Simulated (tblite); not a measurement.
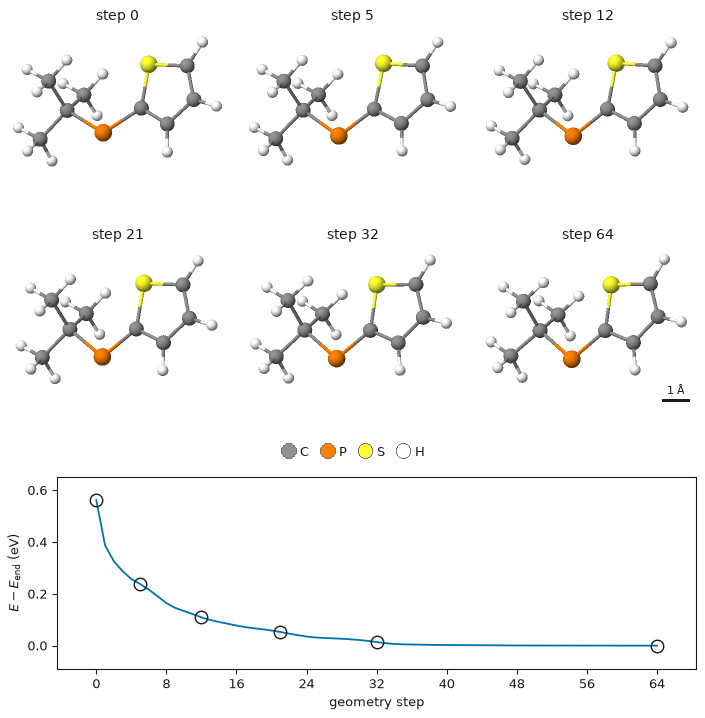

Frames of a relaxation of C8H12PS (charge −1), marked on the history of the run. The picture is a ball-and-stick view, seen at a tilt.

Level of theory: tblite, GFN2-xTB geometry optimisation, gas phase. 

Q: Describe the path.

A: An H atom moves most after the best rigid fit: 0.39 Å. Largest moves by element: H 0.39 Å, S 0.34 Å, C 0.31 Å, P 0.29 Å. Among the contacts that change: C–P 1.844 → 1.752 Å, C–S 1.691 → 1.763 Å, C–C 1.429 → 1.398 Å, C–S 1.721 → 1.741 Å. Bond angles that change, for instance: C–P–C 122.3° → 105.6°, P–C–S 125.1° → 130.1°, C–C–S 112.4° → 108.3°. After 64 geometry steps the energy has fallen by 0.562 eV. From step 0 to 5: the P atom moves most (0.13 Å), energy −0.324 eV. From step 5 to 12: an H atom moves most (0.13 Å), energy −0.129 eV. From step 12 to 21: an H atom moves most (0.15 Å), energy −0.056 eV. From step 21 to 32: an H atom moves most (0.14 Å), energy −0.039 eV. From step 32 to 64: H atoms move most (0.09 Å), energy −0.014 eV.

Cost: the GFN2-xTB geometry optimisation behind this (22 atoms in its input) took 0.54 s of wall time on one thread of Arm Neoverse V2, with a peak memory of 0.18 GiB. The host was shared, so the time is rough.
